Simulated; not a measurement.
## SiH$_{3}$F: nudged elastic band

SiH$_{3}$F, computed with UKS B3LYP/def2-SVP.

It belongs to a series of runs on one base structure; here: band between the two ends.

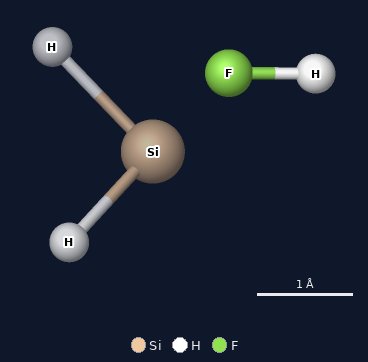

**Figure 1.** The input geometry (ball-and-stick view, seen at a tilt).

**Input file**
```yaml
crystal:
  periodic: [false, false, false]
  atoms:
    - { symbol: Si, position_ang: [-0.720414, 0.03753, 0.645262] }
    - { symbol: H, position_ang: [0.361243, -1.359831, -1.223623] }
    - { symbol: F, position_ang: [0.719142, -0.531468, -0.982171] }
    - { symbol: H, position_ang: [0.465724, 0.421501, 1.526937] }
    - { symbol: H, position_ang: [-0.825695, 1.432268, 0.033795] }
magnetization:
  spin_polarized: true
basis:
  gaussian: { orbitals: def2-SVP }
hamiltonian:
  xc: b3lyp
neb:
  order_check: false
  images: 7
  f_tol: 0.05
  max_iterations: 60
  final_atoms:
    - { symbol: Si, position_ang: [-0.03298397, -0.00752536, 0.02354063] }
    - { symbol: H, position_ang: [-0.60276159, -1.32358723, -0.36966244] }
    - { symbol: F, position_ang: [1.2708783, 0.29156192, -0.90436423] }
    - { symbol: H, position_ang: [0.39463075, -0.03421242, 1.44753464] }
    - { symbol: H, position_ang: [-1.02976349, 1.0737631, -0.19684861] }
  initial_path:
    images:
      - { positions_ang: [[-0.720414, 0.03753, 0.645262], [0.361243, -1.359831, -1.223623], [0.719142, -0.531468, -0.982171], [0.465724, 0.421501, 1.526937], [-0.825695, 1.432268, 0.033795]] }
      - { positions_ang: [[-0.65272977, 0.03216574, 0.5684393], [0.2662996, -1.28104799, -1.09749678], [0.79448461, -0.53418581, -1.0142223], [0.45999982, 0.37486642, 1.51421895], [-0.86805426, 1.40820165, 0.02926082]] }
      - { positions_ang: [[-0.58504555, 0.02680148, 0.49161661], [0.17135621, -1.20226499, -0.97137056], [0.86982721, -0.53690363, -1.0462736], [0.45427564, 0.32823184, 1.5015009], [-0.91041351, 1.3841353, 0.02472665]] }
      - { positions_ang: [[-0.51736132, 0.02143722, 0.41479391], [0.07641281, -1.12348198, -0.84524434], [0.94516982, -0.53962144, -1.0783249], [0.44855147, 0.28159725, 1.48878285], [-0.95277277, 1.36006895, 0.02019247]] }
      - { positions_ang: [[-0.4496771, 0.01607296, 0.33797122], [-0.01853058, -1.04469897, -0.71911812], [1.02051242, -0.54233926, -1.1103762], [0.44282729, 0.23496267, 1.4760648], [-0.99513203, 1.3360026, 0.0156583]] }
      - { positions_ang: [[-0.34550382, 0.01017338, 0.25936357], [-0.16458833, -1.11442104, -0.6317542], [1.08310389, -0.33386396, -1.05887321], [0.43077815, 0.1676689, 1.46893226], [-1.00378989, 1.27044273, -0.03746843]] }
      - { positions_ang: [[-0.24133054, 0.0042738, 0.18075592], [-0.31064609, -1.1841431, -0.54439028], [1.14569536, -0.12538867, -1.00737021], [0.41872902, 0.10037513, 1.46179972], [-1.01244776, 1.20488285, -0.09059515]] }
      - { positions_ang: [[-0.13715725, -0.00162578, 0.10214828], [-0.45670384, -1.25386517, -0.45702636], [1.20828683, 0.08308662, -0.95586722], [0.40667989, 0.03308136, 1.45466718], [-1.02110563, 1.13932297, -0.14372188]] }
      - { positions_ang: [[-0.03298397, -0.00752536, 0.02354063], [-0.60276159, -1.32358723, -0.36966244], [1.2708783, 0.29156192, -0.90436423], [0.39463075, -0.03421242, 1.44753464], [-1.02976349, 1.0737631, -0.19684861]] }
```

Hardware: 1 thread of Arm Neoverse V1, 24 GiB of memory available, shared host.

Launched with:
```bash
dft run input.yaml --threads 1 --pin off --max-ram 2048MiB --backend cpu --events-out ev --progress --plain --runs-dir out
```

**What the program printed**
```
Engine: dft, aarch64-unknown-linux-gnu
Functional definition: B3LYP
  parameter a0 = 0.2
  parameter ax = 0.72
  parameter ac = 0.81
  exchange = (1 - a0 - ax)*slater_x + ax*b88_x + a0*exact_x
  correlation = (1 - ac)*vwn_rpa_c + ac*lyp_c
480 factors; integrals over basis functions are off by at most 2.9e-4 eV
mean field evaluation 1: about -10636.0084 eV, gradient 1.8e1 eV
mean field evaluation 2: about -10635.5640 eV, gradient 2.4e1 eV
mean field evaluation 4: about -10637.1998 eV, gradient 2.9e-1 eV
mean field evaluation 8: about -10637.2035 eV, gradient 1.2e-2 eV
mean field evaluation 16: about -10636.0243 eV, gradient 4.5e0 eV
mean field -10637.20353294 eV, -390.9100196799 hartree, gradient 3.0e-5 eV, S^2 0.000000; 1 other end points of the search recorded, 0 dependent functions left out
the calculation of the forces begins
reference -10637.20372597 eV, -390.9100267739 hartree; 13, 13 occupied and 34, 34 virtual orbitals, 480 factors
480 factors; integrals over basis functions are off by at most 7.5e-4 eV
mean field -10640.45755410 eV, -391.0296027520 hartree, gradient 1.5e-5 eV, S^2 0.000000; 0 other end points of the search recorded, 0 dependent functions left out
[... from here on the field's lines of each further geometry are left out, up to the last ...]
NEB iter   1: max|band force component| = 2.582e0 eV/Å  barrier→ = 0.5498 eV  barrier← = 3.8038 eV  Δτ_max = 0.2000 Å  (251 SCF iters)
NEB iter   2: max|band force component| = 2.168e0 eV/Å  barrier→ = 0.6538 eV  barrier← = 3.9078 eV  Δτ_max = 0.1706 Å  (193 SCF iters)
NEB iter   3: max|band force component| = 2.328e0 eV/Å  barrier→ = 0.4218 eV  barrier← = 3.6758 eV  Δτ_max = 0.0768 Å  (190 SCF iters)
NEB iter   4: max|band force component| = 5.013e-1 eV/Å  barrier→ = 0.3846 eV  barrier← = 3.6387 eV  CI = image 3  Δτ_max = 0.0623 Å  (180 SCF iters)
NEB iter   5: max|band force component| = 2.023e-1 eV/Å  barrier→ = 0.3625 eV  barrier← = 3.6165 eV  CI = image 3  Δτ_max = 0.0136 Å  (174 SCF iters)
the calculation of the forces begins
reference -10640.29539637 eV, -391.0236435653 hartree; 13, 13 occupied and 34, 34 virtual orbitals, 480 factors
480 factors; integrals over basis functions are off by at most 8.6e-4 eV
mean field evaluation 448: about -10635.5295 eV, gradient 4.9e0 eV
mean field -10636.84321635 eV, -390.8967782895 hartree, gradient 3.3e-5 eV, S^2 0.000000; 2 other end points of the search recorded, 0 dependent functions left out
the calculation of the forces begins
reference -10636.84340340 eV, -390.8967851634 hartree; 13, 13 occupied and 34, 34 virtual orbitals, 480 factors
NEB iter   6: max|band force component| = 4.592e-2 eV/Å  barrier→ = 0.3603 eV  barrier← = 3.6143 eV  CI = image 3  Δτ_max = 0.0000 Å  (354 SCF iters)
```

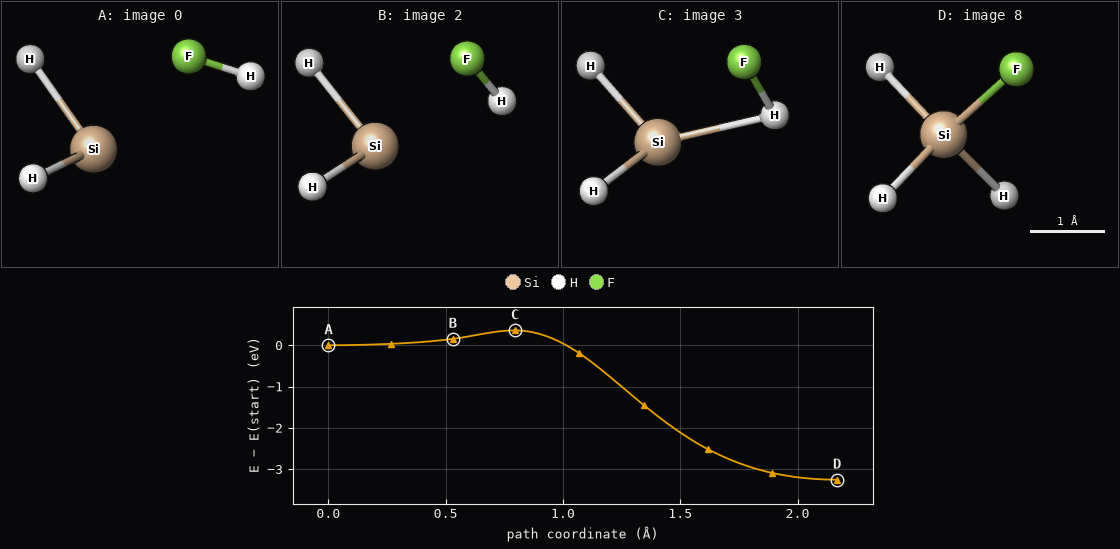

**Figure 2.** Images of the last band (counted from 0; ball-and-stick, seen at a tilt) above the energy along the path; the line is a cubic interpolation that uses the forces. The highest image is number 3, 0.360 eV above the start and 3.614 eV above the end (the climbing image); the end lies 3.254 eV below the start. The path is 2.17 Å long. The band converged in 6 iterations.

```
Total energy: -10636.84340340 eV, -390.8967851634 hartree
Atom 0 at    -0.444872    -0.031903     0.360961 Å, force     0.009574    -0.045757    -0.022269 eV/Å
Atom 1 at     0.023518    -1.148407    -0.796148 Å, force     0.010052     0.008413    -0.006499 eV/Å
Atom 2 at     0.883141    -0.424480    -1.049768 Å, force    -0.025083    -0.005002     0.010277 eV/Å
Atom 3 at     0.452603     0.268087     1.527492 Å, force     0.006937     0.015557     0.022330 eV/Å
Atom 4 at    -0.914390     1.336703    -0.042336 Å, force    -0.001480     0.026789    -0.003838 eV/Å
Dipole moment:    -0.133718    -0.028662     0.095059 e Å
this run last wrote the band of iteration 6 to [file]
```

**The last band as extended XYZ (Å, eV, eV/Å)**
```
5
Properties=species:S:1:pos:R:3:forces:R:3 image=0 energy=-10637.20353
Si   -0.7204    0.0375    0.6453   -0.0161  -0.0248   0.0055
H     0.3612   -1.3598   -1.2236    0.0004  -0.0006  -0.0018
F     0.7191   -0.5315   -0.9822    0.0012   0.0024   0.0006
H     0.4657    0.4215    1.5269    0.0132   0.0041   0.0068
H    -0.8257    1.4323    0.0338    0.0013   0.0189  -0.0111
5
Properties=species:S:1:pos:R:3:forces:R:3 image=1 energy=-10637.16923
Si   -0.6555   -0.0005    0.5633   -0.0795   0.0294   0.0901
H     0.2470   -1.2734   -1.0686    0.0926  -0.1020  -0.1496
F     0.7992   -0.5109   -1.0347   -0.0414  -0.0132   0.0251
H     0.4604    0.3788    1.5274   -0.0036   0.0570  -0.0006
H    -0.8511    1.4059    0.0128    0.0319   0.0288   0.0350
5
Properties=species:S:1:pos:R:3:forces:R:3 image=2 energy=-10637.04981
Si   -0.5697   -0.0242    0.4728   -0.3586   0.0213   0.3295
H     0.1485   -1.1695   -0.9157    0.3527  -0.0662  -0.3502
F     0.8439   -0.4947   -1.0611   -0.1158  -0.1999  -0.0383
H     0.4602    0.3179    1.5270    0.0296   0.1458  -0.0018
H    -0.8830    1.3705   -0.0228    0.0921   0.0989   0.0607
5
Properties=species:S:1:pos:R:3:forces:R:3 image=3 energy=-10636.84322
Si   -0.4449   -0.0319    0.3610    0.0096  -0.0458  -0.0223
H     0.0235   -1.1484   -0.7961    0.0101   0.0084  -0.0065
F     0.8831   -0.4245   -1.0498   -0.0251  -0.0050   0.0103
H     0.4526    0.2681    1.5275    0.0069   0.0156   0.0223
H    -0.9144    1.3367   -0.0423   -0.0015   0.0268  -0.0038
5
Properties=species:S:1:pos:R:3:forces:R:3 image=4 energy=-10637.39493
Si   -0.3257   -0.0271    0.2622    1.6526  -0.0097  -1.4304
H    -0.1335   -1.2135   -0.7091   -2.0334  -0.8582   1.1721
F     0.9386   -0.3208   -1.0305    0.8657   1.5730   0.3078
H     0.4453    0.2435    1.5243   -0.2217  -0.3665   0.0097
H    -0.9247    1.3179   -0.0468   -0.2632  -0.3386  -0.0592
5
Properties=species:S:1:pos:R:3:forces:R:3 image=5 energy=-10638.64775
Si   -0.2120   -0.0199    0.1684    1.9392   0.2162  -1.5294
H    -0.2619   -1.2708   -0.6409   -2.5199  -1.0881   1.4265
F     1.0164   -0.1844   -1.0017    1.1285   1.9761   0.3635
H     0.4108    0.1989    1.5238   -0.2746  -0.5483  -0.1190
H    -0.9532    1.2762   -0.0495   -0.2732  -0.5558  -0.1415
5
Properties=species:S:1:pos:R:3:forces:R:3 image=6 energy=-10639.71983
Si   -0.1230   -0.0114    0.0976    0.9867   0.1402  -0.7554
H    -0.3915   -1.3127   -0.5578   -1.6607  -0.4972   1.0895
F     1.1114   -0.0375   -0.9829    0.9145   1.3469   0.1212
H     0.3823    0.1432    1.5085   -0.1305  -0.4863  -0.2298
H    -0.9792    1.2185   -0.0652   -0.1100  -0.5037  -0.2254
5
Properties=species:S:1:pos:R:3:forces:R:3 image=7 energy=-10640.29520
Si   -0.0644   -0.0096    0.0488    0.2742   0.0218  -0.2195
H    -0.5103   -1.3289   -0.4623   -0.6726  -0.0748   0.5292
F     1.2061    0.1228   -0.9576    0.3942   0.6068   0.0665
H     0.3707    0.0685    1.4791    0.0222  -0.2938  -0.1600
H    -1.0022    1.1472   -0.1078   -0.0181  -0.2600  -0.2162
5
Properties=species:S:1:pos:R:3:forces:R:3 image=8 energy=-10640.45755
Si   -0.0330   -0.0075    0.0235    0.0018  -0.0001  -0.0016
H    -0.6028   -1.3236   -0.3697   -0.0011  -0.0032  -0.0011
F     1.2709    0.2916   -0.9044   -0.0001   0.0002   0.0002
H     0.3946   -0.0342    1.4475    0.0011   0.0004   0.0029
H    -1.0298    1.0738   -0.1968   -0.0017   0.0027  -0.0004
```

**Key numbers**

| quantity | value |
| --- | --- |
| outcome | converged |
| highest image above the start | 0.360 eV |
| highest image above the end | 3.614 eV |
| wall time | 67 s |
| peak memory | 0.11 GiB |

Whether the highest image is a saddle point, and of what order, was not checked.
